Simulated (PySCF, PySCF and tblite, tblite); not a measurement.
# C₆H₆: conformers and averaged spectra, part 2 of 2

PySCF and tblite. Atoms count from 0. Earlier steps stand in the parts before.

### Step 8. Single-point energy, conformer 2: PBE0/def2-TZVP

Job settings and geometry (Å):

```
{"job": {"xc": "PBE0", "basis": "def2-TZVP", "kind": "sp"}, "charge": 0, "multiplicity": 1}
C      2.476283     0.560805     0.160088
C      1.544979    -0.061653    -0.298785
C      0.416115    -0.812523    -0.830911
C     -0.831302    -0.771115     0.068969
C     -1.415007     0.557103     0.196986
C     -1.891907     1.665943     0.288095
H      3.301656     1.116547     0.563914
H      0.715584    -1.864706    -0.969006
H      0.157944    -0.426501    -1.830576
H     -0.572727    -1.155379     1.069220
H     -1.586897    -1.459094    -0.345298
H     -2.313521     2.649884     0.373340
```

Standard output:

```text
coarse grid: 10240 points
cycle   1  E = -231.8563528829  dE =  6.840e-01  |g| = 4.479e-01  |ddm| = 3.547e+00
cycle   2  E = -231.8640383361  dE = -7.685e-03  |g| = 4.033e-01  |ddm| = 1.297e+00
cycle   3  E = -231.9067555187  dE = -4.272e-02  |g| = 7.924e-02  |ddm| = 7.857e-01
cycle   4  E = -231.9072413178  dE = -4.858e-04  |g| = 6.816e-02  |ddm| = 8.278e-02
cycle   5  E = -231.9083938178  dE = -1.152e-03  |g| = 8.969e-03  |ddm| = 4.430e-02
cycle   6  E = -231.9084112889  dE = -1.747e-05  |g| = 2.388e-03  |ddm| = 1.232e-02
cycle   7  E = -231.9084125759  dE = -1.287e-06  |g| = 3.807e-04  |ddm| = 2.714e-03
final grid: 99480 points
cycle   8  E = -231.8958072907  dE = -4.678e-05  |g| = 5.813e-03  |ddm| = 1.473e-01
cycle   9  E = -231.8958066671  dE =  6.236e-07  |g| = 5.924e-03  |ddm| = 1.446e-02
cycle  10  E = -231.8958148965  dE = -8.229e-06  |g| = 1.904e-03  |ddm| = 6.685e-03
cycle  11  E = -231.8958157649  dE = -8.684e-07  |g| = 4.011e-04  |ddm| = 1.331e-03
cycle  12  E = -231.8958158025  dE = -3.754e-08  |g| = 8.862e-05  |ddm| = 3.617e-04
cycle  13  E = -231.8958158043  dE = -1.831e-09  |g| = 1.949e-05  |ddm| = 1.320e-04
cycle  14  E = -231.8958158044  dE = -8.384e-11  |g| = 7.252e-06  |ddm| = 3.166e-05
converged SCF energy = -231.8958158044
```

Wall time 8.8 s (1 thread of Arm Neoverse V2, shared host); peak memory 0.91 GiB.

This run: HOMO -7.62 eV, LUMO 0.65 eV; dipole 0.92 D.

### Step 9. Couplings, conformer 1: B3LYP/pcSseg-1+pcJ-1

Job settings and geometry (Å):

```
{"job": {"xc": "B3LYP", "basis": {"default": "pcSseg-1", "H": "pcJ-1"}, "nuclei": ["H", "F", "P", "Si", "B"], "kind": "j"}, "charge": 0, "multiplicity": 1}
C      3.000169     0.078034     0.666315
C      1.860369     0.296659     0.320816
C      0.482688     0.538244    -0.084222
C     -0.482485    -0.538405     0.440917
C     -1.860185    -0.296788     0.035964
C     -2.999963    -0.078051    -0.309530
H      4.012810    -0.110012     0.970437
H      0.422099     0.578529    -1.184096
H      0.158564     1.527747     0.277508
H     -0.421848    -0.578724     1.540792
H     -0.158397    -1.527902     0.079146
H     -4.012623     0.109984    -0.613601
```

Standard output:

```text
coarse grid: 10240 points
cycle   1  E = -231.9928113249  dE =  6.390e-01  |g| = 4.463e-01  |ddm| = 3.599e+00
cycle   2  E = -232.0010653696  dE = -8.254e-03  |g| = 4.072e-01  |ddm| = 9.940e-01
cycle   3  E = -232.0441919423  dE = -4.313e-02  |g| = 8.749e-02  |ddm| = 4.631e-01
cycle   4  E = -232.0453825852  dE = -1.191e-03  |g| = 5.598e-02  |ddm| = 9.101e-02
cycle   5  E = -232.0461758192  dE = -7.932e-04  |g| = 4.443e-03  |ddm| = 3.646e-02
cycle   6  E = -232.0461793226  dE = -3.503e-06  |g| = 2.301e-03  |ddm| = 5.355e-03
final grid: 99480 points
cycle   7  E = -232.0990852068  dE = -2.865e-05  |g| = 3.152e-03  |ddm| = 3.187e-02
cycle   8  E = -232.0990834412  dE =  1.766e-06  |g| = 4.101e-03  |ddm| = 6.388e-03
cycle   9  E = -232.0990872337  dE = -3.793e-06  |g| = 1.760e-03  |ddm| = 3.710e-03
cycle  10  E = -232.0990880086  dE = -7.750e-07  |g| = 1.190e-04  |ddm| = 1.264e-03
cycle  11  E = -232.0990880121  dE = -3.498e-09  |g| = 2.173e-05  |ddm| = 1.135e-04
cycle  12  E = -232.0990880122  dE = -9.879e-11  |g| = 6.731e-06  |ddm| = 2.326e-05
converged SCF energy = -232.0990880122

Indirect spin-spin couplings (Hz)
  i      j    bonds     total        FC       PSO       DSO        SD
  6 H    7 H    4     -4.293    -4.053     1.287    -1.528         -
  6 H    8 H    4     -4.287    -4.046     1.288    -1.528         -
  7 H    8 H    2    -19.487   -19.474     2.025    -2.038         -
  7 H    9 H    3     15.195    15.538     2.447    -2.790         -
  7 H   10 H    3      4.768     4.824     0.405    -0.460         -
  8 H    9 H    3      4.767     4.823     0.405    -0.460         -
  8 H   10 H    3     15.193    15.536     2.447    -2.790         -
  9 H   10 H    2    -19.488   -19.474     2.025    -2.038         -
  9 H   11 H    4     -4.293    -4.053     1.287    -1.528         -
 10 H   11 H    4     -4.286    -4.046     1.288    -1.528         -
```

Wall time 9.7 s (1 thread of Arm Neoverse V2, shared host); peak memory 0.8 GiB.

This run: HOMO -7.50 eV, LUMO 0.57 eV; dipole 0.00 D.

### Step 10. Couplings, conformer 2: B3LYP/pcSseg-1+pcJ-1

Job settings and geometry (Å):

```
{"job": {"xc": "B3LYP", "basis": {"default": "pcSseg-1", "H": "pcJ-1"}, "nuclei": ["H", "F", "P", "Si", "B"], "kind": "j"}, "charge": 0, "multiplicity": 1}
C      2.476283     0.560805     0.160088
C      1.544979    -0.061653    -0.298785
C      0.416115    -0.812523    -0.830911
C     -0.831302    -0.771115     0.068969
C     -1.415007     0.557103     0.196986
C     -1.891907     1.665943     0.288095
H      3.301656     1.116547     0.563914
H      0.715584    -1.864706    -0.969006
H      0.157944    -0.426501    -1.830576
H     -0.572727    -1.155379     1.069220
H     -1.586897    -1.459094    -0.345298
H     -2.313521     2.649884     0.373340
```

Standard output:

```text
coarse grid: 10240 points
cycle   1  E = -231.9888288071  dE =  6.433e-01  |g| = 4.560e-01  |ddm| = 3.514e+00
cycle   2  E = -231.9938048579  dE = -4.976e-03  |g| = 4.308e-01  |ddm| = 9.593e-01
cycle   3  E = -232.0431849261  dE = -4.938e-02  |g| = 8.501e-02  |ddm| = 4.795e-01
cycle   4  E = -232.0440682029  dE = -8.833e-04  |g| = 6.378e-02  |ddm| = 9.586e-02
cycle   5  E = -232.0450804112  dE = -1.012e-03  |g| = 6.511e-03  |ddm| = 4.464e-02
cycle   6  E = -232.0450892181  dE = -8.807e-06  |g| = 2.569e-03  |ddm| = 9.033e-03
final grid: 99480 points
cycle   7  E = -232.0974519780  dE = -2.763e-05  |g| = 3.511e-03  |ddm| = 2.650e-02
cycle   8  E = -232.0974487652  dE =  3.213e-06  |g| = 5.017e-03  |ddm| = 7.535e-03
cycle   9  E = -232.0974544445  dE = -5.679e-06  |g| = 1.902e-03  |ddm| = 4.578e-03
cycle  10  E = -232.0974553488  dE = -9.043e-07  |g| = 1.677e-04  |ddm| = 1.389e-03
cycle  11  E = -232.0974553547  dE = -5.866e-09  |g| = 7.722e-05  |ddm| = 1.919e-04
cycle  12  E = -232.0974553559  dE = -1.176e-09  |g| = 3.607e-05  |ddm| = 7.176e-05
cycle  13  E = -232.0974553562  dE = -2.939e-10  |g| = 1.062e-05  |ddm| = 2.827e-05
converged SCF energy = -232.0974553562

Indirect spin-spin couplings (Hz)
  i      j    bonds     total        FC       PSO       DSO        SD
  6 H    7 H    4     -4.306    -4.061     1.293    -1.539         -
  6 H    8 H    4     -4.204    -3.964     1.286    -1.525         -
  6 H   10 H    5     -0.239    -0.025     1.080    -1.295         -
  7 H    8 H    2    -19.057   -19.015     2.097    -2.139         -
  7 H    9 H    3      3.548     3.599     0.417    -0.467         -
  7 H   10 H    3      5.158     5.153     0.119    -0.114         -
  7 H   11 H    5     -0.239    -0.025     1.080    -1.295         -
  8 H    9 H    3     15.122    15.460     2.449    -2.787         -
  8 H   10 H    3      3.548     3.599     0.417    -0.467         -
  9 H   10 H    2    -19.060   -19.018     2.097    -2.138         -
  9 H   11 H    4     -4.205    -3.965     1.286    -1.525         -
 10 H   11 H    4     -4.305    -4.060     1.294    -1.539         -
```

Wall time 10 s (1 thread of Arm Neoverse V2, shared host); peak memory 0.83 GiB.

In short: HOMO -7.39 eV, LUMO 0.52 eV; dipole 0.85 D.

### Step 11. Boltzmann average: properties at PBE0/pcSseg-1

Job settings and geometry (Å):

```
{"job": {"study": "conf", "smiles": "C#CCCC#C", "search": {"seed": 4659, "n_embed": 90, "ff_keep": 14, "window": 4.0, "nmax": 7, "temps": [250, 273.15, 298.15, 323.15, 373.15], "t_ref": 298.15, "order": 0.001, "geom": true}, "level": {"nmr": {"xc": "PBE0", "basis": "pcSseg-1"}, "sp": {"xc": "PBE0", "basis": "def2-TZVP"}, "j": {"xc": "B3LYP", "basis": {"default": "pcSseg-1", "H": "pcJ-1"}, "nuclei": ["H", "F", "P", "Si", "B"], "top": 4}}, "kind": "conf"}, "charge": 0, "multiplicity": 1}
C      3.000169     0.078034     0.666315
C      1.860369     0.296659     0.320816
C      0.482688     0.538244    -0.084222
C     -0.482485    -0.538405     0.440917
C     -1.860185    -0.296788     0.035964
C     -2.999963    -0.078051    -0.309530
H      4.012810    -0.110012     0.970437
H      0.422099     0.578529    -1.184096
H      0.158564     1.527747     0.277508
H     -0.421848    -0.578724     1.540792
H     -0.158397    -1.527902     0.079146
H     -4.012623     0.109984    -0.613601
```

Standard output:

```text
conformer  sym    E(xTB)   E(DFT)   G(298.15 K)  weight  dipole/D
    1     C2h     0.000    0.000    0.000   0.6808    0.000
    2     C2      0.611    0.914    0.449   0.3192    0.920

mean shielding (ppm) by class
class atoms           250 K   273.15 K   298.15 K   323.15 K   373.15 K
  0 C  0,5          108.627    108.618    108.609      108.6    108.586
  1 C  1,4           99.004     99.004     99.005     99.005     99.006
  2 C  2,3          163.436    163.444    163.453     163.46    163.473
  3 H  6,11          29.399     29.398     29.397     29.397     29.395
  4 H  7,8,9         28.966     28.968     28.971     28.973     28.977
```

The search (ETKDG and KDG, MMFF94s, GFN2-xTB) embedded 90 structures, kept 2 distinct ones after the force field and 2 after xTB; 2 were carried on (window 4.0 kcal/mol at the search's own energies). Energies: PBE0/def2-TZVP with D3(BJ).

The conformers at 298 K:

| no. | group | mirror pair | ΔE xTB | ΔE DFT | ΔG | weight (%) | μ (D) | C1–C2–C3–C4 (°) | A, B, C (GHz) |
| --- | --- | --- | --- | --- | --- | --- | --- | --- | --- |
| 1 | C2h | no | 0.00 | 0.00 | 0.00 | 68.1 | 0.00 | 180 | 25.42, 1.45, 1.40 |
| 2 | C2 | yes | 0.61 | 0.91 | 0.45 | 31.9 | 0.92 | 65 | 6.50, 2.33, 1.83 |

Energies in kcal/mol. ΔG holds xTB vibrations and rotation, symmetry numbers and mirror pairs.

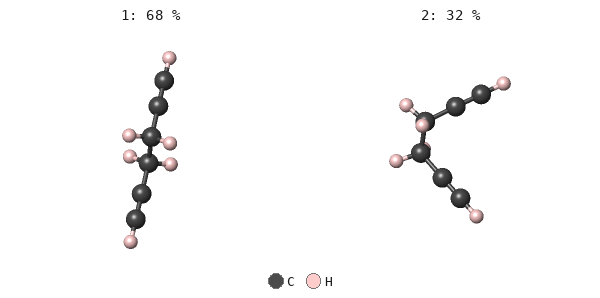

Conformers, most populated first.

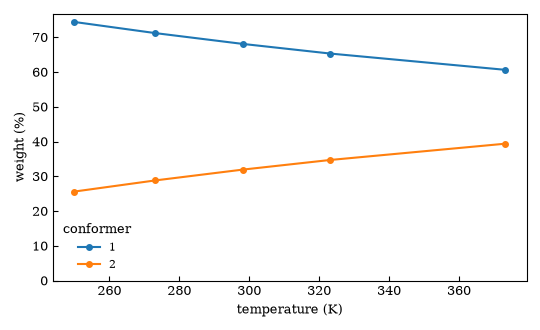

Weights against temperature.

Other ways of weighting, at the same temperature:

| scheme | 1 | 2 | mean μ (D) |
| --- | --- | --- | --- |
| DFT free energy | 68 | 32 | 0.29 |
| DFT energy, symmetry counted | 70 | 30 | 0.28 |
| DFT energy alone | 82 | 18 | 0.16 |
| xTB energy, symmetry counted | 58 | 42 | 0.38 |
| xTB free energy | 56 | 44 | 0.40 |
| lowest conformer only | 100 | 0 | 0.00 |
| equal weights | 50 | 50 | 0.46 |

Shifts against references run at the same level (¹H TMS 31.27, ¹³C TMS 184.4 ppm of shielding), by class of atoms, at 298 K:

| atoms | environment | no. 1 | no. 2 | average |
| --- | --- | --- | --- | --- |
| C1, C4 | alkyne carbon | 85.4 | 85.4 | 85.4 |
| C0, C5 | terminal alkyne carbon | 75.7 | 76.0 | 75.8 |
| C2, C3 | propargylic sp3 CH2 | 21.0 | 20.8 | 21.0 |
| H7, H8, H9, H10 | hydrogen on a propargylic sp3 CH2 | 2.32 | 2.24 | 2.30 |
| H6, H11 | hydrogen on a terminal alkyne carbon | 1.86 | 1.89 | 1.87 |

Couplings (Hz, B3LYP/pcSseg-1+pcJ-1; one pair named for each class), from conformers that hold 100 % of the weight:

| pair | bonds | no. 1 | no. 2 | average |
| --- | --- | --- | --- | --- |
| H7–H8 | 2 | -19.5 | -19.1 | -19.4 |
| H7–H9 | 3 | 15.2 | 3.5 | 11.5 |
| H7–H10 | 3 | 4.8 | 10.1 | 6.5 |
| H6–H7 | 4 | -4.3 | -4.3 | -4.3 |

### Step 12. Summary of results

This closing draws on all 2 parts.

```
                           quantity                                                 value
                         conformers  2; the first in weight is no. 1 (C2h), 68 % at 298 K
            root-mean-square dipole                                                0.52 D
averaged ¹³C shifts (PBE0/pcSseg-1)                                  85.4, 75.8, 21.0 ppm
 averaged ¹H shifts (PBE0/pcSseg-1)                                        2.30, 1.87 ppm
```

**Reading.** At 298 K conformer 1 holds 68 % of the ensemble (74 % at 250 K, 61 % at 373 K). Among conformers over 5 %, H7, H8, H9, H10 differ by 0.08 ppm, while the average moves by 0.01 ppm from 250 to 373 K. Among vicinal couplings, H7–H9 differs most between the conformers listed (15.2 for no. 1, 3.5 for no. 2; average 11.5 Hz).
